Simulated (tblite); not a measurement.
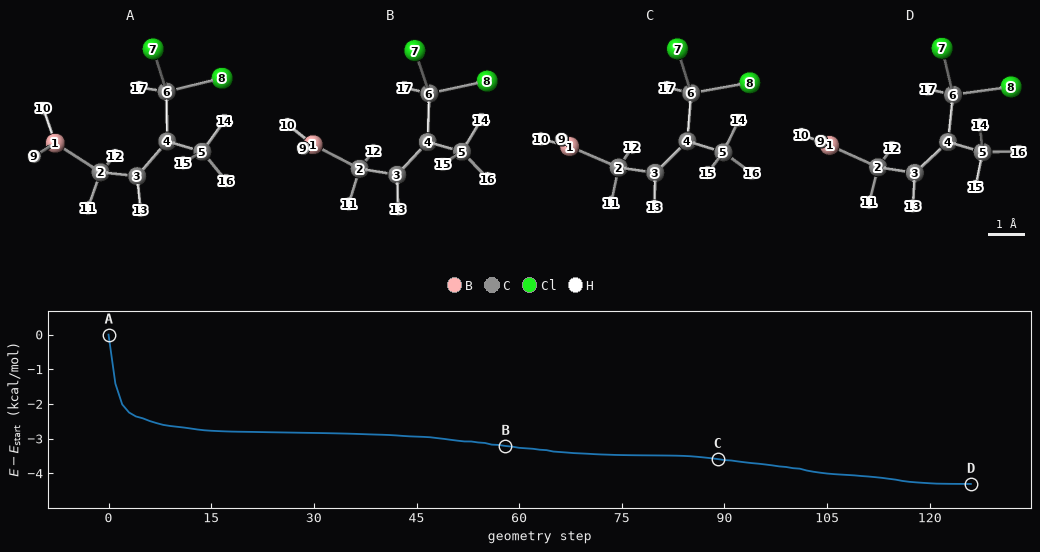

Frames of a relaxation of C5H9BCl2, marked on the history of the run. Style: ball-and-stick. Shown at a tilt.

Level of theory: GFN2-xTB geometry optimisation, gas phase (tblite). 

Describe the path.

Over 126 geometry steps the energy falls by 4.30 kcal/mol. The largest move after the best rigid fit is that of H10, 1.00 Å. Largest moves by element: H 1.00 Å, Cl 0.35 Å, C 0.21 Å, B 0.17 Å. Some distances before and after: C4–C6 1.529 → 1.491 Å, B1–C2 1.605 → 1.575 Å, C2–H12 1.116 → 1.092 Å, C3–C4 1.356 → 1.332 Å. Among the angles between lasting bonds that change: B1–C2–C3 111.0° → 115.5°, C3–C4–C5 119.1° → 122.6°, C5–C4–C6 118.3° → 115.5°. Among other motions, groups turn about C4–C5 by about 60°, B1–C2 by about 45°. Cost: 4.7 s on 1 thread of Intel(R) Xeon(R) Processor @ 2.50GHz, on a shared host. From step 0 to 58: H10 moves most (0.66 Å), energy −3.21 kcal/mol. From step 58 to 89: H10 moves most (0.46 Å), energy −0.38 kcal/mol. From step 89 to 126: H14 moves most (0.67 Å), energy −0.72 kcal/mol.
